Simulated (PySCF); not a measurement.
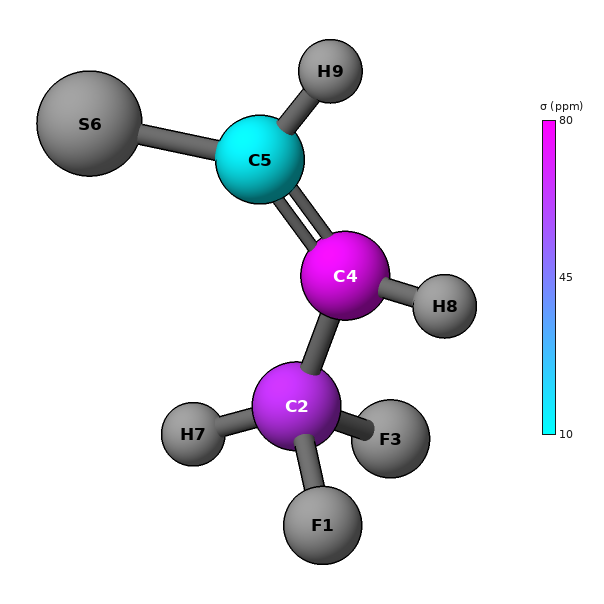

Atoms are coloured by their isotropic NMR shieldings (C only, the others grey). State: charge −1, singlet. Geometry: a frame of a GFN2-xTB molecular-dynamics simulation, not a minimum. Method: GIAO PBE0/pcSseg-1 NMR shielding, non-relativistic, gas phase (PySCF 2.14.0).

Give the isotropic NMR shieldings of the C atoms atom by atom.

```tsv
atom	σ (ppm)
C2	65.3
C4	75.8
C5	12.9
```

The PBE0/pcSseg-1 NMR shielding run behind this (9 atoms in its input) took 20 s of wall time on one thread (processor not recorded).
